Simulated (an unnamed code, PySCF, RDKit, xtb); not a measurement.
**C3H5F3OSi: ranking a sample of isomers**

Which of a sample of isomers of C3H5F3OSi is the most stable in the gas at 298.15 K, and what are its properties? The sample is small against all isomers, and the most stable one of this formula need not be in it.

The funnel: GFN2-xTB relaxations, single points with a density functional, relaxations at r2SCAN-D4/def2-SVP, harmonic vibrations (at GFN2-xTB), and a last energy at a higher level. All values are calculated.

### 1 Candidates

Isomers were taken from a list of plausible structures; this is a sample, not all of them. That gives 11 candidates.

| label | SMILES | spin |
| --- | --- | --- |
| c018 | CO[SiH2]C(F)=C(F)F | singlet |
| c095 | C=C(CF)O[SiH](F)F | singlet |
| c137 | C=CO[SiH2]C(F)(F)F | singlet |
| c199 | FC(F)(F)/C=C\O[SiH3] | singlet |
| c498 | C=C(OC)[Si](F)(F)F | singlet |
| c670 | O[Si@@H]1C[C@H]1C(F)(F)F | singlet |
| c737 | O=CCC[Si](F)(F)F | singlet |
| c738 | C=C(O[SiH3])C(F)(F)F | singlet |
| c779 | FC(F)(F)O/C=C\[SiH3] | singlet |
| c823 | FC[C@]1([SiH](F)F)CO1 | singlet |
| c854 | F[Si](F)(F)C1COC1 | singlet |

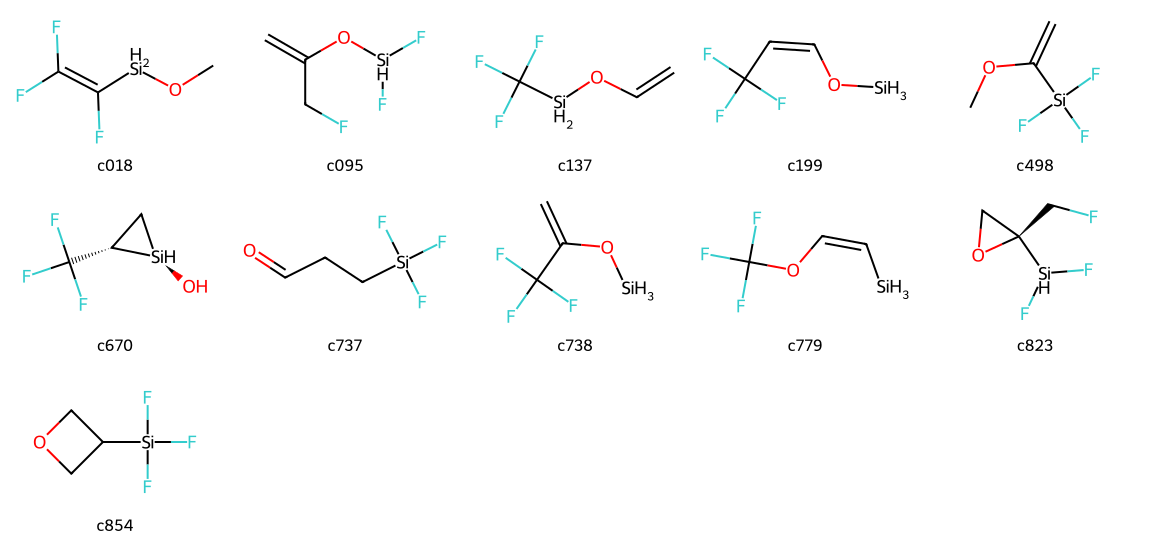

Structural formulas of the candidates.

Candidates are built by distance geometry, with a force field where one applies, in up to four conformers (letters a to d).

### 2 Cheap relaxation of all starts

All 26 starts are relaxed the same way. One of them, c018b (taken from a list of plausible isomers, embedded by distance geometry and MMFF94), in full:

The input, start.xyz:

```xyz
13
c018b
C     -2.917832     2.986762    -0.366102
C     -1.157288     0.199488     2.277439
C     -0.089700    -0.472026     1.846142
F     -1.875367    -0.382765     3.252511
F      0.715445     0.056254     0.901090
F      0.257146    -1.684805     2.423481
O     -2.472542     1.762144     0.207498
Si    -1.669921     1.869879     1.694506
H     -2.106194     3.641433    -0.571034
H     -3.656271     3.436942     0.233975
H     -3.420972     2.713181    -1.335485
H     -0.505034     2.729062     1.487703
H     -2.574860     2.460879     2.653746
```

Command:

```
$ xtb start.xyz --gfn 2 --opt
```

The log of the run, cut to the lines that bear on the results:

```text
* xtb version 6.7.1
[...]
          :  # basis functions                  43          :
[...]
          :  # electrons                        48          :
[...]
          :  Hamiltonian                  GFN2-xTB          :
[...]
          :  net charge                          0          :
          :  unpaired electrons                  0          :
[...]
   *** convergence criteria satisfied after 12 iterations ***
[...]
   *** GEOMETRY OPTIMIZATION CONVERGED AFTER 46 ITERATIONS ***
[...]
   *** convergence criteria satisfied after 3 iterations ***
[...]
         ::                     SUMMARY                     ::
         :::::::::::::::::::::::::::::::::::::::::::::::::::::
         :: total energy             -28.977478220415 Eh    ::
         :: gradient norm              0.000627940922 Eh/a0 ::
         :: HOMO-LUMO gap              4.537255309809 eV    ::
         ::.................................................::
         :: SCC energy               -29.167412137463 Eh    ::
         :: -> isotropic ES            0.058935103199 Eh    ::
         :: -> anisotropic ES          0.003289231762 Eh    ::
         :: -> anisotropic XC         -0.015988786741 Eh    ::
         :: -> dispersion             -0.007930931402 Eh    ::
         :: repulsion energy           0.189933917047 Eh    ::
         :: add. restraining           0.000000000000 Eh    ::
         :: total charge               0.000000000000 e     ::
         :::::::::::::::::::::::::::::::::::::::::::::::::::::
[...]
        24        2.0000           -0.4212390             -11.4625 (HOMO)
        25                         -0.2544980              -6.9252 (LUMO)
[...]
     #   Z          covCN         q      C6AA      α(0)
     1   6          3.678     0.031    20.266     6.449
     2   6          2.644    -0.001    28.030     8.661
     3   6          2.564     0.303    21.901     7.650
     4   9          0.796    -0.220    11.441     3.996
     5   9          0.788    -0.182    11.056     3.928
     6   9          0.787    -0.177    11.005     3.919
     7   8          1.621    -0.325    19.477     5.957
     8  14          3.552     0.517    98.571    19.122
     9   1          0.924     0.045     2.390     2.417
    10   1          0.924     0.045     2.389     2.417
    11   1          0.925     0.071     2.076     2.253
    12   1          0.918    -0.055     4.218     3.212
    13   1          0.919    -0.050     4.102     3.168
[...]
     #   Z sym  total        # sym  WBO       # sym  WBO       # sym  WBO
 ---------------------------------------------------------------------------
     1   6      3.933 --     7      0.985     9      0.984    10      0.983
                            11      0.978
     2   6      3.817 --     3      1.760     4      0.987     8      0.800
     3   6      3.817 --     2      1.760     5      0.987     6      0.982
     4   9      1.086 --     2      0.987
     5   9      1.144 --     3      0.987
     6   9      1.152 --     3      0.982
     7   8      2.345 --     8      1.241     1      0.985
     8  14      3.864 --     7      1.241    13      0.887    12      0.886
                             2      0.800
     9   1      0.998 --     1      0.984
    10   1      0.998 --     1      0.983
    11   1      0.995 --     1      0.978
[...]
molecular dipole:
                 x           y           z       tot (Debye)
 q only:       -0.808       1.716      -0.471
   full:       -0.744       1.539      -0.580       4.589
molecular quadrupole (traceless):
[...]
          | TOTAL ENERGY              -28.977478220415 Eh   |
          | GRADIENT NORM               0.000627940922 Eh/α |
          | HOMO-LUMO GAP               4.537255309809 eV   |
           -------------------------------------------------
[...]
```

### 3 What the search left

26 of the 26 relaxations converged; 1 ended on a minimum already found. 25 distinct structures remain, the lowest 22 here:

| label | start | SMILES after | spin | energy (kcal/mol) |
| --- | --- | --- | --- | --- |
| c737a | drawn | O=CCC[Si](F)(F)F | singlet | 0.0 |
| c095a | drawn | C=C(CF)O[SiH](F)F | singlet | 0.7 |
| c095b | drawn | C=C(CF)O[SiH](F)F | singlet | 1.3 |
| c095d | drawn | C=C(CF)O[SiH](F)F | singlet | 1.7 |
| c737b | drawn | O=CCC[Si](F)(F)F | singlet | 3.0 |
| c095c | drawn | C=C(CF)O[SiH](F)F | singlet | 3.5 |
| c737d | drawn | O=CCC[Si](F)(F)F | singlet | 3.9 |
| c737c | drawn | O=CCC[Si](F)(F)F | singlet | 4.3 |
| c854a | drawn | F[Si](F)(F)C1COC1 | singlet | 8.2 |
| c498a | drawn | C=C(OC)[Si](F)(F)F | singlet | 10.7 |
| c498b | drawn | C=C(OC)[Si](F)(F)F | singlet | 16.6 |
| c823c | drawn | FC[C@]1([SiH](F)F)CO1 | singlet | 38.9 |
| c823a | drawn | FC[C@]1([SiH](F)F)CO1 | singlet | 39.5 |
| c823b | drawn | FC[C@]1([SiH](F)F)CO1 | singlet | 39.8 |
| c823d | drawn | FC[C@]1([SiH](F)F)CO1 | singlet | 40.8 |
| c738a | drawn | C=C(O[SiH3])C(F)(F)F | singlet | 75.1 |
| c199a | drawn | FC(F)(F)/C=C\O[SiH3] | singlet | 75.5 |
| c137c | drawn | C=CO[SiH2]C(F)(F)F | singlet | 84.1 |
| c137a | drawn | C=CO[SiH2]C(F)(F)F | singlet | 84.9 |
| c137b | drawn | C=CO[SiH2]C(F)(F)F | singlet | 85.9 |
| c670a | drawn | O[Si@@H]1C[C@H]1C(F)(F)F | singlet | 93.3 |
| c018b | drawn | CO[SiH2]C(F)=C(F)F | singlet | 93.5 |

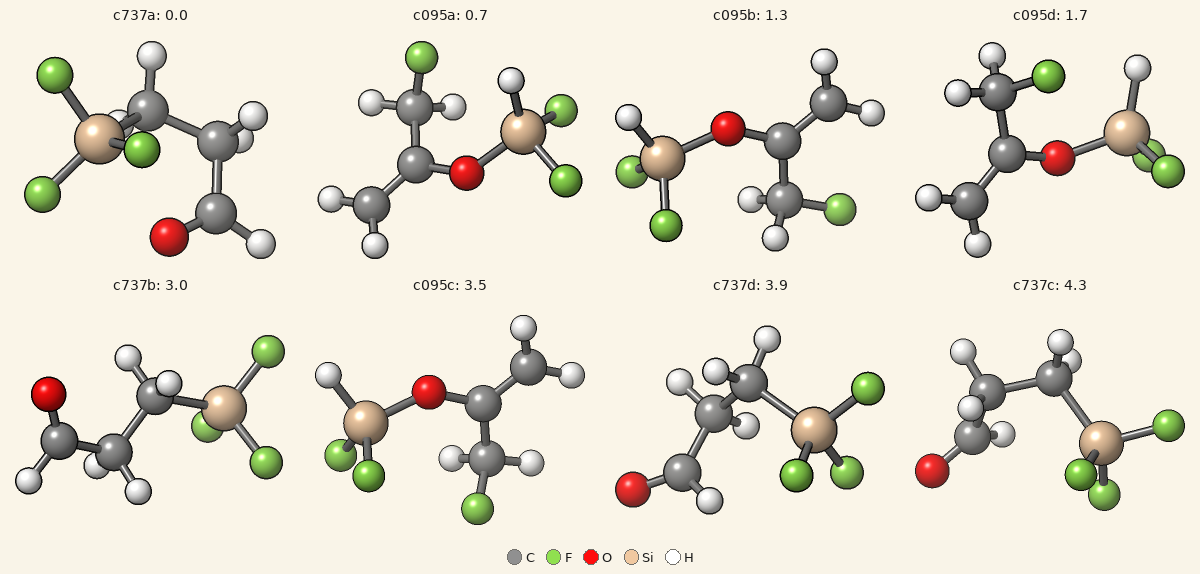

The 8 lowest minima that did not fall apart, with their GFN2-xTB energies in kcal/mol.

### 4 Single points on the low minima

A choice of the minima (the low ones first, few conformers of a pattern, up to a cap) and the lowest that fell apart get a single point at r2SCAN-D4/def2-SVP on the tight-binding geometry, and one at HF/STO-3G for comparison. The lowest singlets are also tried as triplets at the same geometry (label ending in t). Within 30 kcal/mol but not screened, among others: c095d, c095c, c737d, c737c. The first, c737a:

The input, input.yaml:

```yaml
crystal:
  periodic: [false, false, false]
  atoms:
    - {symbol: C, position_ang: [-1.483580, 1.259072, -0.767977]}
    - {symbol: C, position_ang: [-1.547750, -0.035321, -0.028431]}
    - {symbol: C, position_ang: [-0.309693, -0.199420, 0.849052]}
    - {symbol: F, position_ang: [1.481494, 2.207962, 1.076761]}
    - {symbol: F, position_ang: [0.837456, 0.981487, 3.094403]}
    - {symbol: F, position_ang: [-0.905169, 2.407380, 2.140400]}
    - {symbol: O, position_ang: [-0.712170, 2.134474, -0.481896]}
    - {symbol: Si, position_ang: [0.244306, 1.413451, 1.670008]}
    - {symbol: H, position_ang: [-2.202869, 1.384667, -1.593613]}
    - {symbol: H, position_ang: [-2.452745, 0.010136, 0.586283]}
    - {symbol: H, position_ang: [-1.675333, -0.862477, -0.729015]}
    - {symbol: H, position_ang: [-0.499461, -0.951158, 1.613651]}
    - {symbol: H, position_ang: [0.508758, -0.577318, 0.234477]}
basis:
  gaussian:
    orbitals: def2-SVP
hamiltonian:
  xc: r2scan
  dispersion: d4
scf:
  lower_state_search: "off"
```

Command:

```
$ dft run input.yaml --threads 4 --pin off --max-ram 7830MiB --events-out events.jsonl --progress --plain --runs-dir runs
```

The log of the run, cut to the lines that bear on the results:

```text
Warning: RAYON_NUM_THREADS=4 ignored (pool sized by the plan → 4); use --threads N
Functional definition: r2SCAN
  name "r2SCAN"
[...]
1547 factors; their error is unknown
[...]
mean field -21253.14815657 eV, -781.0387888528 hartree, gradient 3.4e-6 eV, S^2 0.000000; 0 other end points of the search recorded, 0 dependent functions left out
reference -21253.14816614 eV, -781.0387892045 hartree; 36, 36 occupied and 105, 105 virtual orbitals, 1547 factors
Total energy: -21253.23337803 eV, -781.0419206838 hartree
Checks for a lower state left out: stability, starts, cluster_reference, orbital_swaps, neighbouring_geometries, increment
```

Run time: 2 s. Hardware: 4 threads of Arm Neoverse V1, shared host; peak memory 0.19 GiB.

Relative energies in kcal/mol, each column from its lowest structure that stays in one piece:

| label | SMILES | spin | GFN2-xTB | HF/STO-3G | r2SCAN-D4/def2-SVP |
| --- | --- | --- | --- | --- | --- |
| c737a | O=CCC[Si](F)(F)F | singlet | 0.0 | 4.0 | 0.0 |
| c737b | O=CCC[Si](F)(F)F | singlet | 3.0 | 4.2 | 2.3 |
| c498a | C=C(OC)[Si](F)(F)F | singlet | 10.7 | 20.5 | 23.0 |
| c854a | F[Si](F)(F)C1COC1 | singlet | 8.2 | 0.0 | 28.8 |
| c498b | C=C(OC)[Si](F)(F)F | singlet | 16.6 | 24.5 | 29.0 |
| c095a | C=C(CF)O[SiH](F)F | singlet | 0.7 | 32.0 | 40.5 |
| c095b | C=C(CF)O[SiH](F)F | singlet | 1.3 | 33.1 | 41.4 |
| c737at | O=CCC[Si](F)(F)F | triplet | – | – | 91.8 |
| c498at | C=C(OC)[Si](F)(F)F | triplet | – | – | 112.5 |

Measured from c737a, GFN2-xTB misplaces c095b by 40 kcal/mol against r2SCAN-D4/def2-SVP, so minima dropped on its energies alone could hide the lowest isomer.

### 5 Refinement at r2SCAN-D4/def2-SVP

3 candidates are relaxed at r2SCAN-D4/def2-SVP (chosen among the lowest in one piece, one conformer a pattern). The first, c737a:

Changes to input.yaml since step 4:

```diff
@@ -23,2 +23,4 @@
 scf:
-  lower_state_search: "off"
+  lower_state_search: off
+relax:
+  f_tol: 0.006
```

Command:

```
$ dft run input.yaml --threads 4 --pin off --max-ram 7830MiB --events-out events.jsonl --progress --plain --runs-dir runs
```

The log of the run, cut to the lines that bear on the results:

```text
Warning: RAYON_NUM_THREADS=4 ignored (pool sized by the plan → 4); use --threads N
[...]
Functional definition: r2SCAN
  name "r2SCAN"
[...]
1547 factors; their error is unknown
[...]
mean field -21253.14815539 eV, -781.0387888094 hartree, gradient 4.4e-6 eV, S^2 0.000000; 0 other end points of the search recorded, 0 dependent functions left out
[...]
reference -21253.14816496 eV, -781.0387891611 hartree; 36, 36 occupied and 105, 105 virtual orbitals, 1547 factors
relax step   1: F+E_penalty+E_count = -21253.23336728 eV  Δ(F+E_penalty+E_count) = +0.000e0 eV  max|allowed force component| = 8.549e-1 eV/Å  Δτ_max = 0.0000 Å  (19 SCF iters, accepted)
[...]
relax step   5: F+E_penalty+E_count = -21253.33939753 eV  Δ(F+E_penalty+E_count) = -4.144e-3 eV  max|allowed force component| = 9.183e-2 eV/Å  Δτ_max = 0.0132 Å  (22 SCF iters, accepted)
[...]
Atom 4 at     0.798441     0.891358     3.185345 Å, force    -0.000377     0.000253    -0.000568 eV/Å
Atom 5 at    -0.963356     2.364466     2.075721 Å, force    -0.000307    -0.000472     0.000218 eV/Å
Atom 6 at    -0.666316     2.108915    -0.642140 Å, force    -0.000079    -0.000865     0.000011 eV/Å
Atom 7 at     0.261410     1.375845     1.739435 Å, force     0.000836     0.000043     0.000930 eV/Å
Atom 8 at    -2.289463     1.376183    -1.610020 Å, force    -0.000960    -0.000326    -0.000076 eV/Å
Atom 9 at    -2.452939     0.075344     0.634696 Å, force     0.000921    -0.001308    -0.000815 eV/Å
Atom 10 at    -1.735370    -0.865300    -0.659884 Å, force     0.000119    -0.000143    -0.000691 eV/Å
Atom 11 at    -0.408144    -0.952813     1.595339 Å, force    -0.000236     0.000168     0.000442 eV/Å
Atom 12 at     0.561936    -0.472174     0.200282 Å, force    -0.000184     0.000592     0.000339 eV/Å
Dipole moment:    -0.562962    -0.739168    -0.486344 e Å
Checks for a lower state left out: stability, starts, cluster_reference, orbital_swaps, neighbouring_geometries, increment
```

Wall time 42 s (4 threads of Arm Neoverse V1, shared host); peak memory 0.2 GiB.

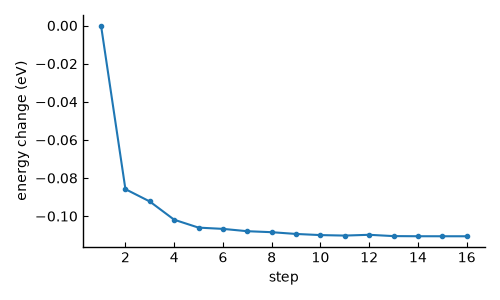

Energy along the run, all evaluated steps.

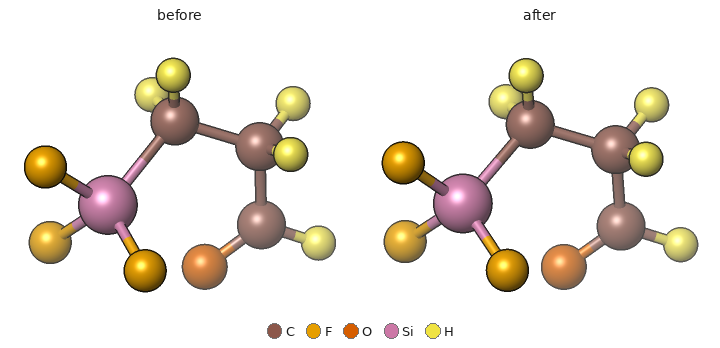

Before and after, at one scale.

After the run. Bond lengths: C1–C2 1.502 Å, C2–C3 1.527 Å, C1–O7 1.211 Å, C3–Si8 1.859 Å, F4–Si8 1.604 Å, F5–Si8 1.617 Å, F6–Si8 1.610 Å, C1–H9 1.119 Å, C2–H10 1.108 Å, C2–H11 1.105 Å, C3–H12 1.102 Å, C3–H13 1.104 Å. Some angles: C1–C2–C3 111.4°, C2–C1–O7 121.8°, C2–C3–Si8 114.9°, C3–Si8–F4 117.1°, C3–Si8–F5 106.3°, C3–Si8–F6 112.7°, F4–Si8–F5 103.6°, F4–Si8–F6 111.3°, F5–Si8–F6 104.5°, C1–C2–H10 106.3°.

### 6 The relaxed candidates

| label | spin | r2SCAN-D4/def2-SVP (kcal/mol) | r2SCAN-D4/def2-SVP, relaxed (kcal/mol) | time |
| --- | --- | --- | --- | --- |
| c737a | singlet | 0.0 | 0.0 | 42 s |
| c498a | singlet | 23.0 | 23.1 | 18 s |
| c854a | singlet | 28.8 | 29.0 | 19 s |

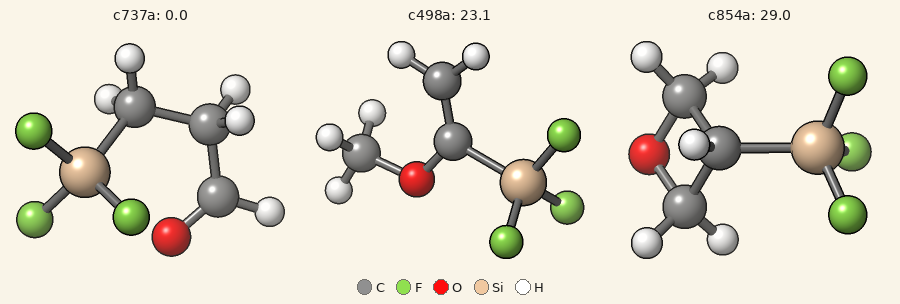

The relaxed structures, with energies at r2SCAN-D4/def2-SVP in kcal/mol.

### 7 Vibrations and thermal terms

The lowest few in one piece go on as finalists. In this search the thermal terms come from GFN2-xTB at its own nearest minimum. The first, c737a:

The input, start.xyz:

```xyz
13
c737a
C     -1.502545     1.252159    -0.824117
C     -1.545910    -0.001067     0.002214
C     -0.280415    -0.158968     0.842250
F      1.505915     2.178985     1.124982
F      0.798441     0.891358     3.185345
F     -0.963356     2.364466     2.075721
O     -0.666316     2.108915    -0.642140
Si     0.261410     1.375845     1.739435
H     -2.289463     1.376183    -1.610020
H     -2.452939     0.075344     0.634696
H     -1.735370    -0.865300    -0.659884
H     -0.408144    -0.952813     1.595339
H      0.561936    -0.472174     0.200282
```

Command:

```
$ xtb start.xyz --gfn 2 --ohess tight
```

The log of the run, cut to the lines that bear on the results:

```text
* xtb version 6.7.1
[...]
          :  # basis functions                  43          :
[...]
          :  # electrons                        48          :
[...]
          :  Hamiltonian                  GFN2-xTB          :
[...]
          :  net charge                          0          :
          :  unpaired electrons                  0          :
[...]
   *** convergence criteria satisfied after 13 iterations ***
[...]
   *** GEOMETRY OPTIMIZATION CONVERGED AFTER 13 ITERATIONS ***
[...]
   *** convergence criteria satisfied after 3 iterations ***
[...]
         ::                     SUMMARY                     ::
         :::::::::::::::::::::::::::::::::::::::::::::::::::::
         :: total energy             -29.126422950216 Eh    ::
         :: gradient norm              0.000268970262 Eh/a0 ::
         :: HOMO-LUMO gap              3.948375920876 eV    ::
         ::.................................................::
         :: SCC energy               -29.330678863699 Eh    ::
         :: -> isotropic ES            0.073160143968 Eh    ::
         :: -> anisotropic ES          0.000362409383 Eh    ::
         :: -> anisotropic XC          0.000436365588 Eh    ::
         :: -> dispersion             -0.009125074965 Eh    ::
         :: repulsion energy           0.204255913483 Eh    ::
         :: add. restraining           0.000000000000 Eh    ::
         :: total charge               0.000000000000 e     ::
         :::::::::::::::::::::::::::::::::::::::::::::::::::::
[...]
        24        2.0000           -0.4420451             -12.0287 (HOMO)
        25                         -0.2969451              -8.0803 (LUMO)
[...]
molecular dipole:
                 x           y           z       tot (Debye)
 q only:       -1.013      -1.297      -0.963
   full:       -1.326      -1.603      -1.324       6.269
molecular quadrupole (traceless):
[...]
          | TOTAL ENERGY              -29.126422950220 Eh   |
          | TOTAL ENTHALPY            -29.033662290420 Eh   |
          | TOTAL FREE ENERGY         -29.078489501968 Eh   |
          | GRADIENT NORM               0.000269095885 Eh/α |
[...]
```

### 8 Zero-point energy and free-energy terms

As xtb prints them, at 298.15 K, with its own treatment of low modes:

| label | SMILES | spin | lowest mode (cm⁻¹) | zero-point (kcal/mol) | G − E (kcal/mol) |
| --- | --- | --- | --- | --- | --- |
| c737a | O=CCC[Si](F)(F)F | singlet | 78 | 51.8 | 30.1 |
| c498a | C=C(OC)[Si](F)(F)F | singlet | 26 | 51.3 | 29.0 |
| c854a | F[Si](F)(F)C1COC1 | singlet | 11 | 52.8 | 30.6 |

### 9 The final energy

Single points at CCSD(T)/def2-SVP + MP2/def2-TZVPP - MP2/def2-SVP on the refined geometries decide the order.

c737a, CCSD(T)/def2-SVP:

The input, input.yaml:

```yaml
crystal:
  periodic: [false, false, false]
  atoms:
    - {symbol: C, position_ang: [-1.502545, 1.252159, -0.824117]}
    - {symbol: C, position_ang: [-1.545910, -0.001067, 0.002214]}
    - {symbol: C, position_ang: [-0.280415, -0.158968, 0.842250]}
    - {symbol: F, position_ang: [1.505915, 2.178985, 1.124982]}
    - {symbol: F, position_ang: [0.798441, 0.891358, 3.185345]}
    - {symbol: F, position_ang: [-0.963356, 2.364466, 2.075721]}
    - {symbol: O, position_ang: [-0.666316, 2.108915, -0.642140]}
    - {symbol: Si, position_ang: [0.261410, 1.375845, 1.739435]}
    - {symbol: H, position_ang: [-2.289463, 1.376183, -1.610020]}
    - {symbol: H, position_ang: [-2.452939, 0.075344, 0.634696]}
    - {symbol: H, position_ang: [-1.735370, -0.865300, -0.659884]}
    - {symbol: H, position_ang: [-0.408144, -0.952813, 1.595339]}
    - {symbol: H, position_ang: [0.561936, -0.472174, 0.200282]}
basis:
  gaussian:
    orbitals: def2-SVP
correlation:
  method: ccsd_t
  frozen_orbitals: {H: 0, F: 1, Si: 5, C: 1, O: 1}
```

Command:

```
$ dft run input.yaml --threads 4 --pin off --max-ram 7830MiB --events-out events.jsonl --progress --plain --runs-dir runs
```

The log of the run, cut to the lines that bear on the results:

```text
Warning: RAYON_NUM_THREADS=4 ignored (pool sized by the plan → 4); use --threads N
Functional definition: HF
  name "HF"
[...]
1374 factors; integrals over basis functions are off by at most 1.2e-3 eV
[...]
mean field -21179.97433968 eV, -778.3497006810 hartree, gradient 2.0e-6 eV, S^2 0.000000; 0 other end points of the search recorded, 0 dependent functions left out
12 core orbitals not correlated: weight in the atoms' cores, before any rotation towards them, 1.000 or more for the frozen orbitals, at most 0.000 for the correlated occupied ones
reference -21179.97433968 eV, -778.3497006810 hartree; 24, 24 occupied and 105, 105 virtual orbitals, 1374 factors
second order -33.58054819 eV of doubles, -0.00000000 eV of singles
cycle   1  -33.73469834 eV  change   -1.5e-1 eV  update   1.3e-1
[...]
cycle  10  -34.69766349 eV  change   -1.2e-5 eV  update   2.2e-5
perturbative correction -0.83891141 eV, -0.0308294256 hartree
Total energy: -21215.51091457 eV, -779.6556457208 hartree
```

Wall time 46 s (4 threads of Arm Neoverse V1, shared host); peak memory 1.2 GiB.

(Part 1 of 2 ends here.)
